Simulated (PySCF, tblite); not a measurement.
**C₇H₁₄BNS: geometry, infrared bands and NMR shifts**

Wanted: the infrared bands and NMR shifts of C₇H₁₄BNS (`C=C(BNC1CCC1)SC`), by calculation.

The runs use tblite 0.8.0 and PySCF 2.14.0, with density-fitted response routines of our own; the level of theory stands in each step. All values are computed, except where a source is named. Atoms count from 0, in the outputs and in this text.

### 1 Starting geometry

24 atoms, charge 0, multiplicity 1; geometry from: force field or distance geometry start.

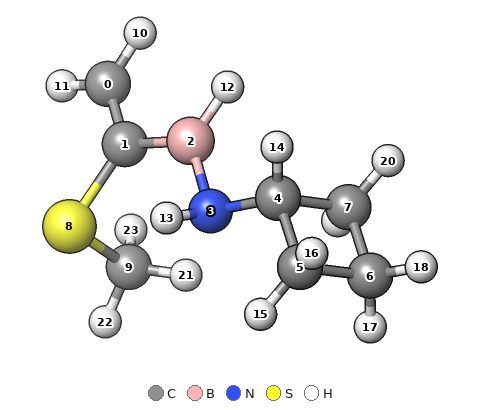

As it starts; carbon grey, boron pink, nitrogen blue, sulfur yellow, hydrogen white, atoms numbered.

### 2 Relaxing the molecule with GFN2-xTB

What the job is given:

```
{"job": {"kind": "relax", "xc": "GFN2-xTB", "basis": "xTB"}, "charge": 0, "multiplicity": 1}
C      3.200100    -0.695900     1.544800
C      2.103400     0.048000     1.269000
B      0.737300    -0.646200     0.972600
N     -0.498200     0.220300     0.620400
C     -1.633900    -0.636400     0.252100
C     -2.864900     0.195500    -0.126800
C     -2.764800    -0.293800    -1.564500
C     -1.533100    -1.118100    -1.197000
S      2.230500     1.835200     1.291900
C      2.610400     1.950700    -0.479200
H      3.146700    -1.780600     1.548600
H      4.137200    -0.217200     1.764500
H      0.661500    -1.823400     0.936900
H     -0.754500     0.712900     1.506500
H     -1.873100    -1.429500     0.983400
H     -2.703700     1.295600    -0.031200
H     -3.780500    -0.157300     0.388800
H     -2.535000     0.515200    -2.278000
H     -3.634200    -0.923500    -1.848700
H     -0.621200    -0.774400    -1.728200
H     -1.725900    -2.209300    -1.285400
H      1.780800     1.532600    -1.083100
H      2.756800     3.025800    -0.744600
H      3.546200     1.393900    -0.705100
```

Command:

```bash
OMP_NUM_THREADS=1 python probes_run.py task.json out
```

The driver reads the jobs from task.json and runs them one after another.

What it wrote:

```text
step      E/eV     max force
  0    -801.73588    3.807
  1    -802.11032    2.526
  2    -802.29562    2.168
  3    -802.39416    1.024
  4    -802.49178    0.821
  5    -802.55857    0.992
  6    -802.64770    0.955
  7    -802.70466    0.583
  8    -802.74296    0.498
  9    -802.76436    0.520
 10    -802.78823    0.415
 11    -802.80896    0.359
 12    -802.82284    0.305
 13    -802.83234    0.232
 14    -802.83870    0.182
 15    -802.84462    0.205
 16    -802.85004    0.171
 17    -802.85520    0.164
 18    -802.85987    0.155
 19    -802.86410    0.215
 20    -802.86769    0.217
 21    -802.87082    0.157
 22    -802.87354    0.117
 23    -802.87595    0.120
 24    -802.87847    0.171
 25    -802.88164    0.184
 26    -802.88588    0.145
 27    -802.89112    0.202
 28    -802.89654    0.140
 29    -802.90155    0.185
 30    -802.90589    0.184
 31    -802.91038    0.142
 32    -802.91497    0.157
 33    -802.91872    0.118
 34    -802.92159    0.113
 35    -802.92456    0.116
 36    -802.92790    0.143
 37    -802.93129    0.125
 38    -802.93427    0.119
 39    -802.93677    0.103
 40    -802.93923    0.119
 41    -802.94227    0.130
 42    -802.94567    0.149
 43    -802.94852    0.118
 44    -802.95035    0.113
 45    -802.95160    0.082
 46    -802.95259    0.078
 47    -802.95349    0.073
 48    -802.95399    0.043
 49    -802.95443    0.049
 50    -802.95484    0.044
 51    -802.95521    0.049
 52    -802.95550    0.039
 53    -802.95574    0.042
 54    -802.95601    0.035
 55    -802.95635    0.053
 56    -802.95673    0.053
 57    -802.95707    0.037
 58    -802.95736    0.040
 59    -802.95762    0.036
 60    -802.95785    0.042
 61    -802.95806    0.033
 62    -802.95826    0.031
 63    -802.95848    0.038
 64    -802.95879    0.045
 65    -802.95922    0.055
 66    -802.95974    0.046
 67    -802.96024    0.044
 68    -802.96068    0.051
 69    -802.96114    0.053
 70    -802.96176    0.069
 71    -802.96264    0.073
 72    -802.96376    0.068
 73    -802.96498    0.072
 74    -802.96611    0.079
 75    -802.96712    0.071
 76    -802.96815    0.091
 77    -802.96904    0.073
 78    -802.96995    0.128
 79    -802.97068    0.055
 80    -802.97148    0.052
 81    -802.97217    0.059
 82    -802.97300    0.058
 83    -802.97373    0.048
 84    -802.97433    0.058
 85    -802.97494    0.052
 86    -802.97545    0.045
 87    -802.97606    0.045
 88    -802.97645    0.048
 89    -802.97710    0.059
 90    -802.97767    0.065
 91    -802.97823    0.056
 92    -802.97872    0.051
 93    -802.97926    0.044
 94    -802.97984    0.062
 95    -802.98045    0.089
 96    -802.98116    0.101
 97    -802.98229    0.085
 98    -802.98510    0.103
 99    -802.98642    0.057
100    -802.98769    0.056
101    -802.98884    0.058
102    -802.98967    0.057
103    -802.99071    0.056
104    -802.99146    0.058
105    -802.99206    0.065
106    -802.99271    0.064
107    -802.99338    0.047
108    -802.99389    0.044
109    -802.99421    0.040
110    -802.99462    0.044
111    -802.99516    0.044
112    -802.99582    0.049
113    -802.99654    0.065
114    -802.99746    0.069
115    -802.99865    0.072
116    -803.00000    0.061
117    -803.00128    0.080
118    -803.00233    0.090
119    -803.00347    0.116
120    -803.00501    0.105
121    -803.00827    0.102
122    -803.00983    0.081
123    -803.01260    0.102
124    -803.01534    0.096
125    -803.01758    0.107
126    -803.01941    0.106
127    -803.02092    0.088
128    -803.02176    0.097
129    -803.02328    0.062
130    -803.02427    0.061
131    -803.02506    0.063
132    -803.02612    0.055
133    -803.02693    0.056
134    -803.02780    0.051
135    -803.02857    0.063
136    -803.02944    0.071
137    -803.03055    0.069
138    -803.03187    0.074
139    -803.03300    0.065
140    -803.03351    0.092
141    -803.03449    0.060
142    -803.03522    0.061
143    -803.03689    0.081
144    -803.03882    0.091
145    -803.04077    0.115
146    -803.04289    0.128
147    -803.04610    0.114
148    -803.04825    0.109
149    -803.05007    0.104
150    -803.05156    0.103
151    -803.05338    0.110
152    -803.05579    0.156
153    -803.05863    0.102
154    -803.06088    0.139
155    -803.06265    0.095
156    -803.06356    0.109
157    -803.06493    0.094
158    -803.06625    0.097
159    -803.06784    0.090
160    -803.06861    0.098
161    -803.06951    0.057
162    -803.07010    0.050
163    -803.07048    0.033
164    -803.07078    0.039
165    -803.07107    0.050
166    -803.07137    0.031
167    -803.07172    0.031
168    -803.07190    0.035
169    -803.07212    0.034
170    -803.07228    0.022
171    -803.07243    0.025
172    -803.07254    0.021
173    -803.07265    0.021
174    -803.07274    0.022
175    -803.07282    0.017
176    -803.07288    0.018
177    -803.07294    0.020
178    -803.07300    0.021
179    -803.07308    0.021
180    -803.07316    0.021
181    -803.07325    0.020
182    -803.07334    0.017
183    -803.07343    0.026
184    -803.07351    0.026
185    -803.07358    0.016
186    -803.07365    0.020
187    -803.07371    0.020
188    -803.07378    0.022
189    -803.07388    0.020
190    -803.07399    0.022
191    -803.07409    0.020
192    -803.07419    0.021
193    -803.07428    0.018
194    -803.07438    0.020
195    -803.07449    0.020
196    -803.07460    0.022
197    -803.07471    0.023
198    -803.07483    0.023
199    -803.07498    0.030
200    -803.07520    0.030
201    -803.07547    0.031
202    -803.07573    0.029
203    -803.07596    0.029
204    -803.07614    0.025
205    -803.07625    0.018
206    -803.07632    0.014
207    -803.07635    0.013
208    -803.07638    0.011
209    -803.07640    0.010
210    -803.07641    0.008
```

Relaxation path: (not every step is listed)

```csv
step,energy from step 0 (eV),largest force (eV/Å)
0,0.0000,3.8069
1,-0.3744,2.5258
2,-0.5597,2.1676
3,-0.6583,1.0238
4,-0.7559,0.8206
5,-0.8227,0.9916
6,-0.9118,0.9547
7,-0.9688,0.5829
8,-1.0071,0.4978
27,-1.1552,0.2024
46,-1.2167,0.0783
65,-1.2233,0.0555
84,-1.2385,0.0585
103,-1.2548,0.0560
122,-1.2740,0.0814
141,-1.2986,0.0602
160,-1.3327,0.0982
179,-1.3372,0.0208
198,-1.3390,0.0233
205,-1.3404,0.0185
206,-1.3404,0.0140
207,-1.3405,0.0130
208,-1.3405,0.0111
209,-1.3405,0.0104
210,-1.3405,0.0081
```

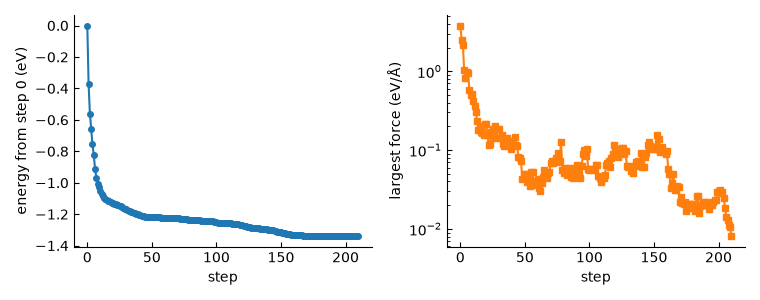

Energy and force, step by step.

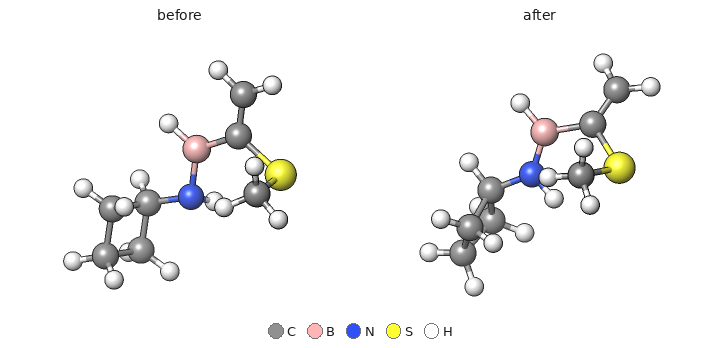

The geometry before (left) and after (right).

Distances of close pairs at the start and the end, largest changes first:

```csv
bond,before (Å),after (Å),change (Å)
B2–N3,1.550,1.379,-0.170
N3–C4,1.469,1.432,-0.038
N3–H13,1.046,1.014,-0.031
C9–H22,1.117,1.086,-0.031
C5–H15,1.116,1.089,-0.027
C9–H23,1.112,1.087,-0.026
C0–C1,1.354,1.329,-0.024
C7–H20,1.112,1.088,-0.024
```

The final coordinates are the input of the step that follows.

### 3 Infrared spectrum with GFN2-xTB

What the job is given:

```
{"job": {"kind": "ir", "xc": "GFN2-xTB", "basis": "xTB"}, "charge": 0, "multiplicity": 1}
C      2.861836    -0.191565     2.531869
C      2.123464     0.097015     1.464854
B      0.983604    -0.807545     0.883431
N     -0.118300    -0.183671     0.336611
C     -1.302333    -0.763994    -0.221438
C     -2.651736    -0.238975     0.316833
C     -3.135837    -0.036937    -1.127248
C     -1.705852    -0.279938    -1.633025
S      2.342682     1.729711     0.739900
C      2.593523     1.259322    -1.002479
H      2.742325    -1.133012     3.043145
H      3.581852     0.496412     2.946652
H      1.044701    -1.976532     0.930410
H     -0.150598     0.830011     0.325532
H     -1.217044    -1.849748    -0.158765
H     -2.537735     0.695920     0.863013
H     -3.224420    -0.934108     0.926082
H     -3.558136     0.939788    -1.353361
H     -3.834269    -0.805788    -1.449479
H     -1.193374     0.639385    -1.913228
H     -1.592518    -1.005635    -2.435324
H      1.819029     0.563631    -1.309983
H      2.543260     2.172455    -1.587371
H      3.574140     0.803564    -1.109073
```

What it wrote:

```text
mode    cm-1     km/mol
  1      32.8      0.46
  2      56.8      0.11
  3      59.1      6.00
  4      77.4      2.73
  5     102.2      0.45
  6     114.7      0.75
  7     125.6      0.15
  8     192.0      2.67
  9     251.3      2.59
 10     287.4      0.85
 11     370.7      1.68
 12     404.6      1.58
 13     440.1      1.34
 14     492.4      2.47
 15     617.3      6.98
 16     663.7     12.74
 17     692.0      5.08
 18     713.9     57.05
 19     726.5     62.31
 20     809.7      2.58
 21     813.8      0.06
 22     818.6      0.42
 23     887.5      2.45
 24     899.9     21.53
 25     922.0      5.06
 26     944.5      4.36
 27     952.3     13.24
 28     981.1      1.56
 29    1013.0     26.20
 30    1035.7      0.11
 31    1043.1      9.76
 32    1059.6      4.45
 33    1098.8     10.71
 34    1126.4     12.41
 35    1157.6     23.75
 36    1185.1      0.31
 37    1189.5      5.60
 38    1227.5      0.97
 39    1242.8      0.33
 40    1244.0      1.64
 41    1259.4      0.01
 42    1286.4      4.03
 43    1311.8      2.78
 44    1322.1      3.30
 45    1392.8      2.21
 46    1447.3      2.76
 47    1459.6      6.38
 48    1471.1      4.94
 49    1471.6      5.50
 50    1483.5    315.09
 51    1492.8      0.82
 52    1636.1     19.53
 53    2622.6    149.97
 54    2976.2     14.48
 55    2997.5     17.27
 56    3003.8      1.59
 57    3014.1     22.61
 58    3018.8     72.30
 59    3019.0     54.81
 60    3023.6     10.48
 61    3027.6     83.70
 62    3035.0      3.90
 63    3053.4      7.52
 64    3081.4     16.25
 65    3106.1     39.78
 66    3372.4      2.88
```

The strongest bands and the atoms that carry them (share of the mass-weighted mode):

```csv
cm⁻¹,km/mol,atoms
714,57.0,"H13 20 %, B2 15 %, H10 12 %, C9 12 %"
726,62.3,"C9 43 %, S8 25 %"
1484,315.1,"N3 44 %, B2 28 %, H13 13 %"
2623,150.0,H12 92 %
3019,72.3,"H17 42 %, H15 31 %"
3019,54.8,"H16 54 %, H17 24 %"
3028,83.7,"H18 63 %, H16 17 %"
3106,39.8,"H10 56 %, H11 35 %"
```

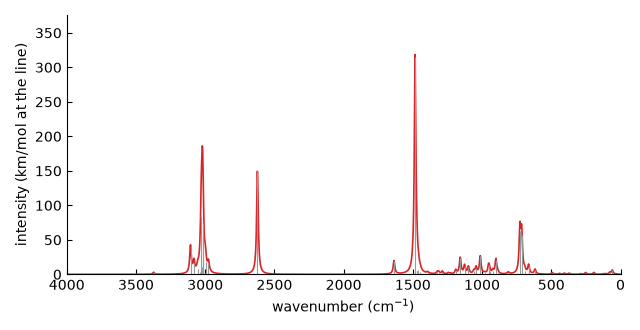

The infrared spectrum from these modes, unscaled. Lines are broadened to a width of 14 cm⁻¹ (Lorentzian).

### 4 NMR shieldings: PBE0/pcSseg-1

The job, as its differences from that of step 3:

```diff
@@ -1,2 +1,2 @@
-{"job": {"kind": "ir", "xc": "GFN2-xTB", "basis": "xTB"}, "charge": 0, "multiplicity": 1}
+{"job": {"kind": "nmr", "xc": "PBE0", "basis": "pcSseg-1"}, "charge": 0, "multiplicity": 1}
 C      2.861836    -0.191565     2.531869
```

Level: GIAO PBE0/pcSseg-1 NMR shielding, non-relativistic, gas phase.

What it wrote:

```text
coarse grid: 20056 points
cycle   1  E = -752.2084523494  dE =  1.187e+00  |g| = 4.456e-01  |ddm| = 4.402e+00
cycle   2  E = -752.2146563571  dE = -6.204e-03  |g| = 4.412e-01  |ddm| = 8.555e-01
cycle   3  E = -752.2628267089  dE = -4.817e-02  |g| = 6.580e-02  |ddm| = 4.283e-01
cycle   4  E = -752.2637201428  dE = -8.934e-04  |g| = 2.714e-02  |ddm| = 8.818e-02
cycle   5  E = -752.2638637971  dE = -1.437e-04  |g| = 1.114e-02  |ddm| = 2.982e-02
cycle   6  E = -752.2638931118  dE = -2.931e-05  |g| = 2.479e-03  |ddm| = 1.182e-02
cycle   7  E = -752.2638944808  dE = -1.369e-06  |g| = 7.377e-04  |ddm| = 3.030e-03
final grid: 187616 points
cycle   8  E = -752.3251706048  dE = -5.865e-05  |g| = 1.117e-02  |ddm| = 4.404e-02
cycle   9  E = -752.3251538889  dE =  1.672e-05  |g| = 1.391e-02  |ddm| = 2.263e-02
cycle  10  E = -752.3252022009  dE = -4.831e-05  |g| = 1.316e-03  |ddm| = 1.326e-02
cycle  11  E = -752.3252025835  dE = -3.826e-07  |g| = 4.678e-04  |ddm| = 1.543e-03
cycle  12  E = -752.3252026376  dE = -5.408e-08  |g| = 1.041e-04  |ddm| = 5.043e-04
cycle  13  E = -752.3252026403  dE = -2.738e-09  |g| = 2.850e-05  |ddm| = 1.427e-04
cycle  14  E = -752.3252026405  dE = -1.633e-10  |g| = 1.346e-05  |ddm| = 3.687e-05
converged SCF energy = -752.3252026405

GIAO shielding tensors (ppm)
atom      isotropic    diamagn.    paramagn.     s11        s22        s33       span
  0 C       48.427     251.151    -202.724    -66.956     61.518    150.718    217.674
  1 C       26.505     263.352    -236.847    -83.365     19.935    142.945    226.310
  2 B       67.692     196.296    -128.604     35.824     57.220    110.032     74.208
  3 N       94.910     324.262    -229.352    -24.411    133.327    175.815    200.227
  4 C      132.550     238.609    -106.059    110.160    131.745    155.746     45.586
  5 C      152.565     250.324     -97.759    132.585    144.344    180.767     48.182
  6 C      173.509     254.644     -81.135    163.542    173.426    183.559     20.017
  7 C      152.711     248.609     -95.898    132.557    145.021    180.556     47.999
  8 S      485.009    1057.585    -572.575    341.348    399.291    714.390    373.042
  9 C      163.408     251.063     -87.656    145.358    158.846    186.020     40.662
 10 H       25.687      31.058      -5.371     22.035     24.576     30.450      8.415
 11 H       25.168      30.294      -5.125     21.457     23.757     30.291      8.834
 12 H       26.960      33.428      -6.468     25.145     26.746     28.987      3.843
 13 H       26.160      34.751      -8.590     20.600     25.388     32.493     11.893
 14 H       27.743      31.158      -3.414     23.872     28.963     30.395      6.523
 15 H       29.816      31.009      -1.193     26.990     29.123     33.334      6.343
 16 H       29.154      29.917      -0.762     25.854     26.756     34.852      8.997
 17 H       29.941      28.876       1.064     25.915     27.254     36.654     10.738
 18 H       29.984      28.979       1.005     26.856     26.969     36.127      9.271
 19 H       29.801      31.420      -1.619     26.582     29.568     33.251      6.669
 20 H       29.150      30.352      -1.202     25.911     27.071     34.468      8.557
 21 H       29.329      32.816      -3.488     23.429     29.959     34.598     11.169
 22 H       29.909      29.984      -0.074     25.886     26.356     37.486     11.600
 23 H       29.449      29.268       0.181     24.072     27.348     36.927     12.855
```

It took 2.7 min on 1 thread of Intel Xeon at 2.50GHz, shared host; peak memory 1.2 GiB.

Shifts follow as δ = σ(reference) − σ, with reference shieldings (ppm) from runs at the same level and on the same kind of geometry: 1H TMS 31.72, 13C TMS 186.9, 15N NH3 267.7, 11B BF3·OEt2 100.1, 33S CS2 504. The references are single molecules in the gas phase, so shifts against H2O, NH3, PH3, H3PO4 or CFCl3 are not on the usual liquid scales and can be off by tens of ppm. Atoms listed in one row are averaged.

```csv
atoms,environment,σ (ppm),δ (ppm),δ scaled to CDCl3
C1,fully substituted alkene carbon,26.5,160.4,150.2
C0,terminal =CH2 carbon,48.4,138.5,133.3
C4,sp3 CH bonded to N,132.6,54.4,51.2
"C5, C7",sp3 CH2 in a ring,152.6,34.3,31.5
C9,methyl carbon bonded to S,163.4,23.5,16.6
C6,sp3 CH2 in a ring,173.5,13.4,11.2
H11,hydrogen on a terminal =CH2 carbon,25.17,6.55,6.28
H10,hydrogen on a terminal =CH2 carbon,25.69,6.03,5.79
H13,"hydrogen on a nitrogen bonded to C, B",26.16,5.56,–
H12,"hydrogen on a boron bonded to C, N",26.96,4.76,–
H14,hydrogen on an sp3 CH bonded to N,27.74,3.97,3.85
"H16, H20",hydrogen on an sp3 CH2 in a ring,29.15,2.57,2.52
"H21, H22, H23",hydrogen on a methyl carbon bonded to S,29.56,2.15,2.14
"H15, H19",hydrogen on an sp3 CH2 in a ring,29.81,1.91,1.90
H17,hydrogen on an sp3 CH2 in a ring,29.94,1.78,1.78
H18,hydrogen on an sp3 CH2 in a ring,29.98,1.73,1.74
B2,"boron bonded to C, N, H",67.7,32.4,–
N3,"nitrogen bonded to C, B, H",94.9,172.8,–
S8,sulfide sulfur,485,19,–
```

The scaled column applies a straight-line fit of computed shieldings to shifts measured in CDCl3, with any fitted terms for Cl, Br or S neighbours (root-mean-square error 0.16 ppm for H, 1.9 ppm for C).

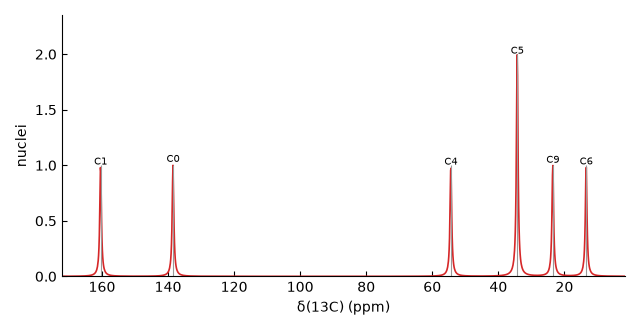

13C lines at the computed shifts, without couplings. Lines are broadened to a width of 0.59 ppm (Lorentzian).

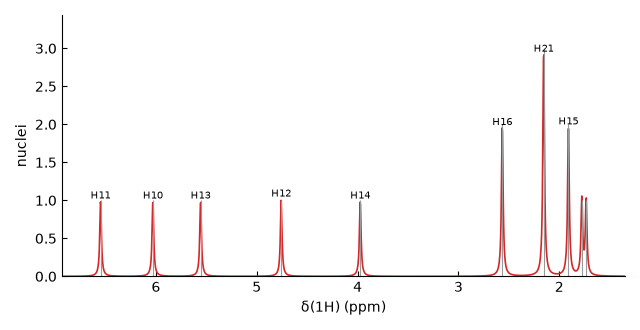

1H lines at the computed shifts, without couplings. Lines are broadened to a width of 0.02 ppm (Lorentzian).

The run also stored atomic charges by several schemes (e):

```csv
atoms,Mulliken,IAO,Hirshfeld,ESP fit
C0,-0.08,-0.29,-0.09,-0.40
C1,-0.54,-0.20,-0.08,0.12
B2,0.41,0.07,0.10,0.23
N3,-0.44,-0.34,-0.15,-0.79
C4,-0.13,0.00,0.03,0.71
"C5, C7",-0.13,-0.28,-0.08,-0.28
C6,-0.25,-0.27,-0.07,-0.04
S8,-0.03,0.09,0.00,-0.22
C9,-0.38,-0.50,-0.12,-0.33
```

Mulliken charges:

C0 -0.08; C1 -0.54; B2 0.41; N3 -0.44; C4 -0.13; C5 -0.13; C6 -0.25; C7 -0.14; S8 -0.03; C9 -0.38; H10 0.11; H11 0.12; H12 -0.01; H13 0.20; H14 0.12; H15 0.11; H16 0.13; H17 0.12; H18 0.12; H19 0.11; H20 0.13; H21 0.15; H22 0.15; H23 0.15

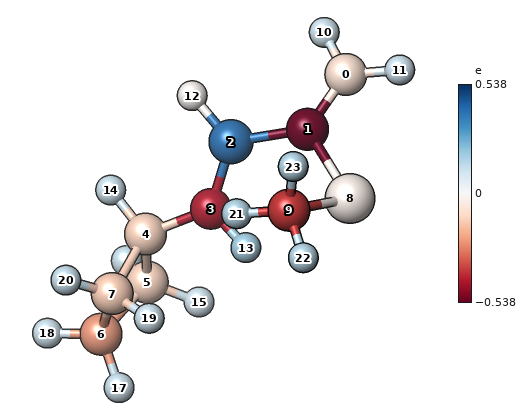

Mulliken charges, as colours on the atoms.

Mayer bond orders: C0–C1 1.95, C1–B2 0.86, B2–N3 1.35, N3–C4 0.94, C4–C5 1.00, C5–C6 1.05, C6–C7 1.05, C1–S8 1.04, S8–C9 0.98, C7–C4 1.00.

Ring of atoms C4, C5, C6, C7: NICS(0) -0.2, NICS(1) -0.5, NICS(1)zz 3.1 ppm (means of both faces).

### 5 Summary of results

```
                                                               quantity                                                           value
                              strongest single infrared mode (GFN2-xTB)                                           1484 cm⁻¹, 315 km/mol
                                           zero-point energy (GFN2-xTB)                                                  125.0 kcal/mol
13C shifts against TMS (PBE0/pcSseg-1, means over atoms taken as alike)                        160.4, 138.5, 54.4, 34.3, 23.5, 13.4 ppm
 1H shifts against TMS (PBE0/pcSseg-1, means over atoms taken as alike)  6.55, 6.03, 5.56, 4.76, 3.97, 2.57, 2.15, 1.91, 1.78, 1.73 ppm
                            11B shifts against BF3·OEt2 (PBE0/pcSseg-1)                                                        32.4 ppm
                                 15N shifts against NH3 (PBE0/pcSseg-1)                                                       172.8 ppm
                                 33S shifts against CS2 (PBE0/pcSseg-1)                                                          19 ppm
```

**Reading.** Over 210 steps the energy fell by 1.341 eV; of the close pairs, B2–N3 changed most, 1.550 to 1.379 Å. All 66 modes are real, so the xTB geometry is a minimum. The strongest single mode, at 1484 cm⁻¹, moves mainly N3 and B2. Unscaled tight-binding wavenumbers are off by several per cent, some by more. Its intensities can rank the bands wrongly. C1 (fully substituted alkene carbon) lies farthest downfield among carbon, at 160.4 ppm; the olefinic region. At PBE0/pcSseg-1: The widest tensor belongs to S8: span 373 ppm, with a paramagnetic part of -573 ppm.
